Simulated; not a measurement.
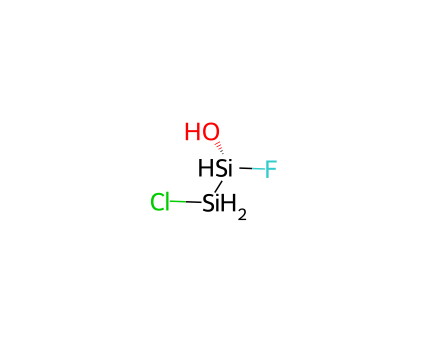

Question: Write the SMILES.

Answer: O[Si@H](F)[SiH2]Cl

Question: What is the molecular formula?

Answer: ClFH4OSi2.

Question: An optimisation with PBE0-D4/def2-TZVP gave a structure of which point group?

Answer: C1.

The parts below concern this one geometry. Atoms keep their numbers from picture to picture. The computed structure is the end point of a PBE0-D4/def2-TZVP optimisation.

**Shape**

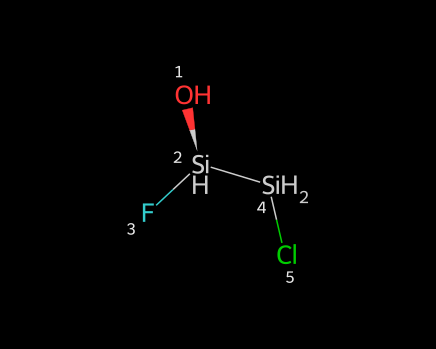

A structural formula, with wedges where it has stereocentres; small numbers name the atoms. The configuration is that of a computed structure (PBE0-D4/def2-TZVP).

Question: Give the R/S and E/Z labels.

Answer: Si2: R.

**Electronic properties**

Properties computed with RKS r2SCAN-D4/def2-TZVPP.

Question: What is the dispersion correction?

Answer: −5.4 kJ/mol.

Question: Estimate the HOMO energy (Kohn–Sham orbital).

Answer: −7.26 eV.

Question: Estimate the dipole moment.

Answer: 1.18 D.

Question: Estimate the LUMO energy (Kohn–Sham orbital).

Answer: −1.60 eV.

**Charges**

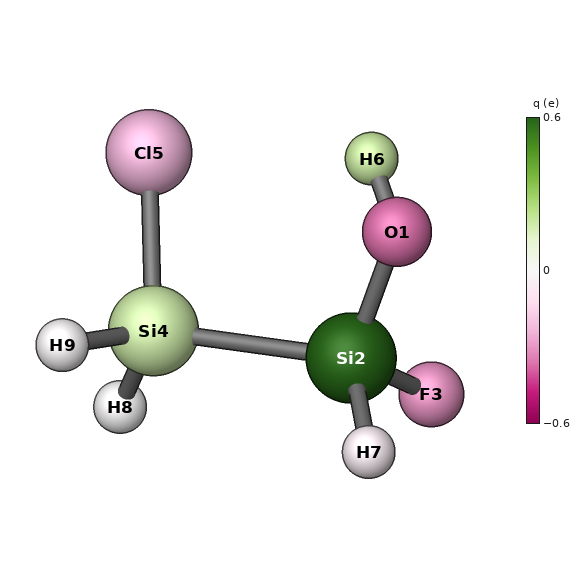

Atoms are coloured by their Mulliken charges. Level of theory: RKS ωB97M-V/def2-TZVPP.

Question: Which atom carries the highest charge (most positive or least negative)?

Answer: Si2 (0.59 e).

Question: And the lowest?

Answer: O1 (−0.36 e).

List the Mulliken charges.

| atom | value (e) |
| --- | --- |
| O1 | −0.36 |
| Si2 | 0.59 |
| F3 | −0.30 |
| Si4 | 0.18 |
| Cl5 | −0.23 |
| H6 | 0.19 |
| H7 | −0.04 |
| H8 | −0.01 |
| H9 | −0.01 |

**Vibrations**

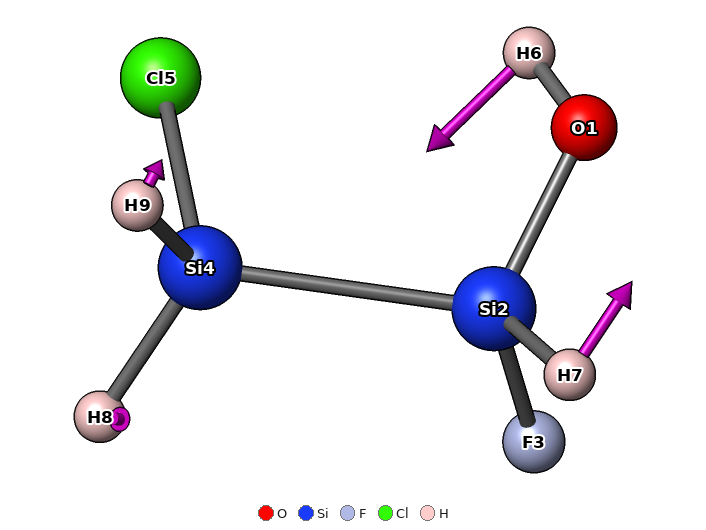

The arrows show one normal mode. Harmonic vibrations computed with RKS PBE0-D4/def2-TZVP at a stationary point of the same level.

Question: What kind of motion is it?

Answer: Mostly angle bending.

Question: Estimate its harmonic wavenumber.

Answer: 897 cm⁻¹; it is mode 15 of 21 counted from the lowest.

Mulliken values depend strongly on the basis set and can even reverse the polarity of a bond.

Wall time of the runs with 9 atoms in the input: r2SCAN-D4/def2-TZVPP single point, 3.4 s; wB97M-V/def2-TZVPP single point, 8 s; PBE0-D4/def2-TZVP relaxation, 27 s; PBE0-D4/def2-TZVP vibrational analysis, 95 s. They ran on 4 threads (processor not recorded). Each time covers all that its run computed. The program was a development build.
